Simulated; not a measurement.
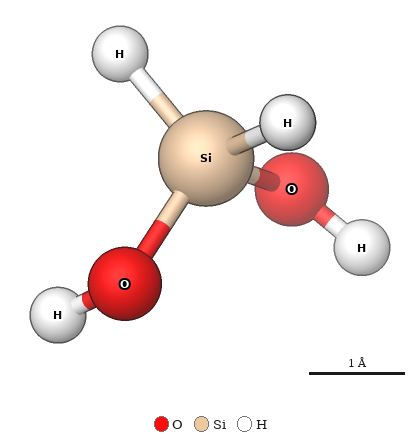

**Figure 1.** The input geometry (ball-and-stick view, seen at a tilt). Bond lengths as drawn: H–O 0.96 to 0.97 Å, H–Si 1.49 Å and O–Si 1.66 to 1.67 Å.

SiH₄O₂: nudged elastic band

System: SiH₄O₂, SMILES O[SiH2]O.
Method: RKS B3LYP-D4/def2-SVP.

It belongs to a series of runs on one base structure; here: band between the two ends.

Input file:
```yaml
crystal:
  periodic: [false, false, false]
  atoms:
    - { symbol: O, position_ang: [-1.429753, -0.133901, 0.270618] }
    - { symbol: Si, position_ang: [0.121415, 0.414769, 0.014857] }
    - { symbol: O, position_ang: [1.197631, -0.807662, -0.330265] }
    - { symbol: H, position_ang: [-1.882901, -0.52445, -0.486611] }
    - { symbol: H, position_ang: [0.197408, 1.306801, -1.170938] }
    - { symbol: H, position_ang: [0.47153, 1.112347, 1.279177] }
    - { symbol: H, position_ang: [1.385971, -1.436004, 0.377462] }
basis:
  gaussian: { orbitals: def2-SVP }
hamiltonian:
  xc: b3lyp
  dispersion: d4
neb:
  order_check: false
  images: 5
  f_tol: 0.05
  max_iterations: 60
  initial_path: idpp
  optimiser: lbfgs
  climbing: true
  final_atoms:
    - { symbol: O, position_ang: [-1.47189531, -0.07837953, 0.27691044] }
    - { symbol: Si, position_ang: [0.11573694, 0.40114808, 0.14777446] }
    - { symbol: O, position_ang: [1.211456, -0.83652814, 0.33820743] }
    - { symbol: H, position_ang: [-1.87704814, -0.52840906, -0.47285977] }
    - { symbol: H, position_ang: [0.3327946, 1.0416338, -1.18766018] }
    - { symbol: H, position_ang: [0.34480968, 1.32820208, 1.27415012] }
    - { symbol: H, position_ang: [1.40544723, -1.39576723, -0.42222249] }
```

Command:
```bash
dft run input.yaml --threads 1 --pin off --max-ram 2048MiB --backend cpu --events-out ev --progress --plain --runs-dir out
```

What the program printed:
```
Engine: dft, aarch64-unknown-linux-gnu
Functional definition: B3LYP
  parameter a0 = 0.2
  parameter ax = 0.72
  parameter ac = 0.81
  exchange = (1 - a0 - ax)*slater_x + ax*b88_x + a0*exact_x
  correlation = (1 - ac)*vwn_rpa_c + ac*lyp_c
670 factors; integrals over basis functions are off by at most 4.0e-4 eV
mean field evaluation 1: about -12026.3399 eV, gradient 6.6e1 eV
mean field evaluation 2: about -12013.1513 eV, gradient 1.1e2 eV
mean field evaluation 4: about -12033.8100 eV, gradient 1.1e0 eV
mean field evaluation 8: about -12033.8115 eV, gradient 8.8e-3 eV
mean field -12033.81149116 eV, -442.2344154896 hartree, gradient 3.8e-5 eV, S^2 0.000000; 0 other end points of the search recorded, 0 dependent functions left out
the calculation of the forces begins
reference -12033.81169425 eV, -442.2344229532 hartree; 17, 17 occupied and 49, 49 virtual orbitals, 670 factors
670 factors; integrals over basis functions are off by at most 4.6e-4 eV
mean field evaluation 16: about -12033.6897 eV, gradient 4.6e0 eV
mean field -12033.74899105 eV, -442.2321186529 hartree, gradient 4.6e-5 eV, S^2 0.000000; 0 other end points of the search recorded, 0 dependent functions left out
[... from here on the field's lines of each further geometry are left out, up to the last ...]
NEB iter   1: max|band force component| = 5.647e-1 eV/Å  barrier→ = 0.2214 eV  barrier← = 0.1587 eV  Δτ_max = 0.0101 Å  (152 SCF iters)
NEB iter   2: max|band force component| = 4.495e-1 eV/Å  barrier→ = 0.2112 eV  barrier← = 0.1485 eV  CI = image 3  Δτ_max = 0.0075 Å  (117 SCF iters)
NEB iter   3: max|band force component| = 4.731e-1 eV/Å  barrier→ = 0.2034 eV  barrier← = 0.1407 eV  CI = image 3  Δτ_max = 0.0083 Å  (118 SCF iters)
NEB iter   4: max|band force component| = 3.422e-1 eV/Å  barrier→ = 0.1966 eV  barrier← = 0.1339 eV  CI = image 3  Δτ_max = 0.0262 Å  (115 SCF iters)
NEB iter   5: max|band force component| = 7.841e-1 eV/Å  barrier→ = 0.1767 eV  barrier← = 0.1140 eV  CI = image 3  Δτ_max = 0.0113 Å  (115 SCF iters)
NEB iter   6: max|band force component| = 6.451e-1 eV/Å  barrier→ = 0.1720 eV  barrier← = 0.1093 eV  CI = image 3  Δτ_max = 0.0040 Å  (118 SCF iters)
NEB iter   7: max|band force component| = 3.006e-1 eV/Å  barrier→ = 0.1679 eV  barrier← = 0.1052 eV  CI = image 3  Δτ_max = 0.0099 Å  (107 SCF iters)
NEB iter   8: max|band force component| = 3.687e-1 eV/Å  barrier→ = 0.1615 eV  barrier← = 0.0988 eV  CI = image 3  Δτ_max = 0.0059 Å  (120 SCF iters)
NEB iter   9: max|band force component| = 2.849e-1 eV/Å  barrier→ = 0.1585 eV  barrier← = 0.0958 eV  CI = image 3  Δτ_max = 0.0072 Å  (113 SCF iters)
NEB iter  10: max|band force component| = 4.770e-1 eV/Å  barrier→ = 0.1551 eV  barrier← = 0.0924 eV  CI = image 3  Δτ_max = 0.0077 Å  (114 SCF iters)
NEB iter  11: max|band force component| = 3.965e-1 eV/Å  barrier→ = 0.1521 eV  barrier← = 0.0894 eV  CI = image 3  Δτ_max = 0.0036 Å  (113 SCF iters)
NEB iter  12: max|band force component| = 3.399e-1 eV/Å  barrier→ = 0.1497 eV  barrier← = 0.0870 eV  CI = image 3  Δτ_max = 0.2000 Å  (98 SCF iters)
NEB iter  13: max|band force component| = 1.987e0 eV/Å  barrier→ = 0.1619 eV  barrier← = 0.0992 eV  CI = image 3  Δτ_max = 0.0298 Å  (136 SCF iters)
NEB iter  14: max|band force component| = 1.022e0 eV/Å  barrier→ = 0.1163 eV  barrier← = 0.0536 eV  CI = image 3  Δτ_max = 0.0090 Å  (119 SCF iters)
NEB iter  15: max|band force component| = 4.673e-1 eV/Å  barrier→ = 0.1066 eV  barrier← = 0.0439 eV  CI = image 3  Δτ_max = 0.0066 Å  (113 SCF iters)
NEB iter  16: max|band force component| = 3.441e-1 eV/Å  barrier→ = 0.1024 eV  barrier← = 0.0396 eV  CI = image 3  Δτ_max = 0.0285 Å  (109 SCF iters)
NEB iter  17: max|band force component| = 3.163e-1 eV/Å  barrier→ = 0.0924 eV  barrier← = 0.0297 eV  CI = image 3  Δτ_max = 0.0130 Å  (115 SCF iters)
NEB iter  18: max|band force component| = 5.495e-1 eV/Å  barrier→ = 0.0925 eV  barrier← = 0.0298 eV  CI = image 3  Δτ_max = 0.0082 Å  (116 SCF iters)
NEB iter  19: max|band force component| = 3.045e-1 eV/Å  barrier→ = 0.0902 eV  barrier← = 0.0275 eV  CI = image 3  Δτ_max = 0.0029 Å  (113 SCF iters)
NEB iter  20: max|band force component| = 6.813e-2 eV/Å  barrier→ = 0.0890 eV  barrier← = 0.0263 eV  CI = image 3  Δτ_max = 0.0007 Å  (119 SCF iters)
NEB iter  21: max|band force component| = 5.903e-2 eV/Å  barrier→ = 0.0888 eV  barrier← = 0.0261 eV  CI = image 3  Δτ_max = 0.0061 Å  (87 SCF iters)
NEB iter  22: max|band force component| = 7.872e-2 eV/Å  barrier→ = 0.0883 eV  barrier← = 0.0256 eV  CI = image 3  Δτ_max = 0.0012 Å  (113 SCF iters)
NEB iter  23: max|band force component| = 5.269e-2 eV/Å  barrier→ = 0.0882 eV  barrier← = 0.0255 eV  CI = image 3  Δτ_max = 0.0008 Å  (92 SCF iters)
the calculation of the forces begins
reference -12033.74534747 eV, -442.2319847541 hartree; 17, 17 occupied and 49, 49 virtual orbitals, 670 factors
670 factors; integrals over basis functions are off by at most 4.2e-4 eV
mean field evaluation 736: about -12033.7226 eV, gradient 4.7e-1 eV
mean field -12033.72305074 eV, -442.2311653644 hartree, gradient 1.1e-5 eV, S^2 0.000000; 1 other end points of the search recorded, 0 dependent functions left out
the calculation of the forces begins
reference -12033.72325592 eV, -442.2311729046 hartree; 17, 17 occupied and 49, 49 virtual orbitals, 670 factors
NEB iter  24: max|band force component| = 4.106e-2 eV/Å  barrier→ = 0.0881 eV  barrier← = 0.0254 eV  CI = image 3  Δτ_max = 0.0000 Å  (201 SCF iters)
```

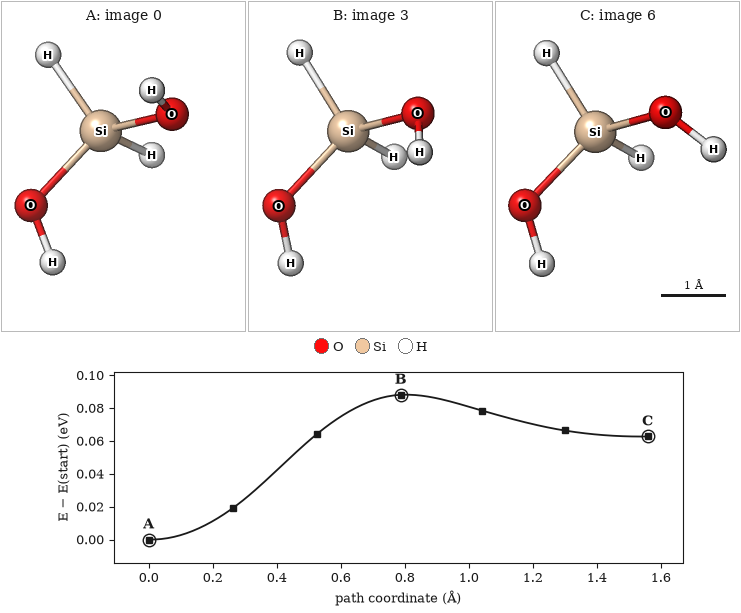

**Figure 2.** Images of the last band (counted from 0; ball-and-stick, seen at a tilt) above the energy along the path; the line is a cubic interpolation that uses the forces. The highest image is number 3, 0.088 eV above the start and 0.025 eV above the end (the climbing image); the end lies 0.063 eV above the start. The path is 1.56 Å long. The band converged in 24 iterations.

```
Total energy: -12033.87492906 eV, -442.2367467895 hartree
Atom 0 at    -1.322586    -0.283613     0.319352 Å, force     0.041483    -0.001989     0.008190 eV/Å
Atom 1 at     0.155126     0.447431     0.068734 Å, force    -0.003719     0.001133     0.003751 eV/Å
Atom 2 at     1.391128    -0.666162     0.033103 Å, force    -0.015939     0.016924    -0.003258 eV/Å
Atom 3 at    -1.849455    -0.532043    -0.447638 Å, force     0.012234     0.009185    -0.031659 eV/Å
Atom 4 at     0.142033     1.204919    -1.219201 Å, force    -0.028498    -0.018563     0.017495 eV/Å
Atom 5 at     0.386274     1.361457     1.212526 Å, force     0.013226    -0.007036    -0.006988 eV/Å
Atom 6 at     1.158781    -1.600088    -0.012577 Å, force    -0.018786     0.000346     0.012469 eV/Å
Dipole moment:    -0.251414    -0.267501    -0.291865 e Å
this run last wrote the band of iteration 24 to [file]
```

The last band as extended XYZ (Å, eV, eV/Å):
```
7
Properties=species:S:1:pos:R:3:forces:R:3 image=0 energy=-12033.96280
O    -1.4298   -0.1339    0.2706    0.0081  -0.0024  -0.0067
Si    0.1214    0.4148    0.0149   -0.0049   0.0000  -0.0042
O     1.1976   -0.8077   -0.3303    0.0012  -0.0035   0.0087
H    -1.8829   -0.5244   -0.4866   -0.0033   0.0015   0.0065
H     0.1974    1.3068   -1.1709    0.0008   0.0033   0.0010
H     0.4715    1.1123    1.2792   -0.0016   0.0013  -0.0001
H     1.3860   -1.4360    0.3775   -0.0003  -0.0002  -0.0053
7
Properties=species:S:1:pos:R:3:forces:R:3 image=1 energy=-12033.94372
O    -1.3754   -0.2017    0.3042   -0.0175   0.0269  -0.0095
Si    0.1390    0.4362    0.0325    0.0001  -0.0088  -0.0129
O     1.2775   -0.7369   -0.2835   -0.0548   0.0157  -0.0873
H    -1.8612   -0.5427   -0.4557    0.0197  -0.0235  -0.0141
H     0.1775    1.3037   -1.1742   -0.0093   0.0225   0.0089
H     0.4291    1.2054    1.2700    0.0378  -0.0498   0.0091
H     1.2748   -1.5321    0.2609    0.0239   0.0171   0.1058
7
Properties=species:S:1:pos:R:3:forces:R:3 image=2 energy=-12033.89874
O    -1.3349   -0.2598    0.3170    0.0192   0.0177   0.0024
Si    0.1511    0.4471    0.0506   -0.0053   0.0022  -0.0109
O     1.3552   -0.6836   -0.1535   -0.0372   0.0103  -0.1110
H    -1.8498   -0.5439   -0.4462    0.0238  -0.0208  -0.0314
H     0.1516    1.2683   -1.1924   -0.0191   0.0255   0.0196
H     0.3976    1.2922    1.2462    0.0257  -0.0430   0.0093
H     1.1906   -1.5885    0.1325   -0.0071   0.0080   0.1220
7
Properties=species:S:1:pos:R:3:forces:R:3 image=3 energy=-12033.87472
O    -1.3226   -0.2836    0.3194    0.0415  -0.0020   0.0082
Si    0.1551    0.4474    0.0687   -0.0037   0.0011   0.0038
O     1.3911   -0.6662    0.0331   -0.0159   0.0169  -0.0033
H    -1.8495   -0.5320   -0.4476    0.0122   0.0092  -0.0317
H     0.1420    1.2049   -1.2192   -0.0285  -0.0186   0.0175
H     0.3863    1.3615    1.2125    0.0132  -0.0070  -0.0070
H     1.1588   -1.6001   -0.0126   -0.0188   0.0003   0.0125
7
Properties=species:S:1:pos:R:3:forces:R:3 image=4 energy=-12033.88434
O    -1.3548   -0.2400    0.3252    0.0232   0.0038   0.0155
Si    0.1494    0.4374    0.0882   -0.0035  -0.0099   0.0112
O     1.3627   -0.6946    0.2014   -0.0149   0.0243   0.0421
H    -1.8623   -0.5138   -0.4461   -0.0011   0.0238  -0.0264
H     0.1741    1.1168   -1.2452   -0.0191  -0.0440   0.0091
H     0.3947    1.4018    1.1829    0.0053   0.0036  -0.0077
H     1.1975   -1.5756   -0.1521    0.0101  -0.0016  -0.0439
7
Properties=species:S:1:pos:R:3:forces:R:3 image=5 energy=-12033.89644
O    -1.4112   -0.1391    0.3328    0.0024   0.0096   0.0109
Si    0.1394    0.4231    0.1049    0.0016  -0.0126   0.0065
O     1.2963   -0.7551    0.3051   -0.0123   0.0257   0.0291
H    -1.8811   -0.5093   -0.4222   -0.0013   0.0136  -0.0135
H     0.2386    1.0251   -1.2621   -0.0096  -0.0259   0.0009
H     0.4062    1.4123    1.1692    0.0008  -0.0005   0.0001
H     1.2731   -1.5251   -0.2733    0.0184  -0.0099  -0.0339
7
Properties=species:S:1:pos:R:3:forces:R:3 image=6 energy=-12033.90010
O    -1.4643   -0.0653    0.3167    0.0001  -0.0013  -0.0005
Si    0.1259    0.3956    0.1550    0.0006   0.0011  -0.0010
O     1.2085   -0.8615    0.2832    0.0011   0.0003  -0.0003
H    -1.8966   -0.4904   -0.4324   -0.0012   0.0006   0.0001
H     0.3149    1.0669   -1.1695   -0.0006   0.0007   0.0006
H     0.3996    1.2903    1.2974    0.0001  -0.0001   0.0001
H     1.3732   -1.4037   -0.4962   -0.0002  -0.0013   0.0010
```

Results in brief:

```json
{"quantity": "outcome", "value": "converged"}
{"quantity": "highest image above the start", "value": "0.088 eV"}
{"quantity": "highest image above the end", "value": "0.025 eV"}
{"quantity": "hardware", "value": "1 thread of Arm Neoverse V1, 24 GiB of memory available, shared host"}
{"quantity": "wall time", "value": "3.2 min"}
{"quantity": "peak memory", "value": "0.12 GiB"}
```

Notes:

Whether the highest image is a saddle point, and of what order, was not checked.
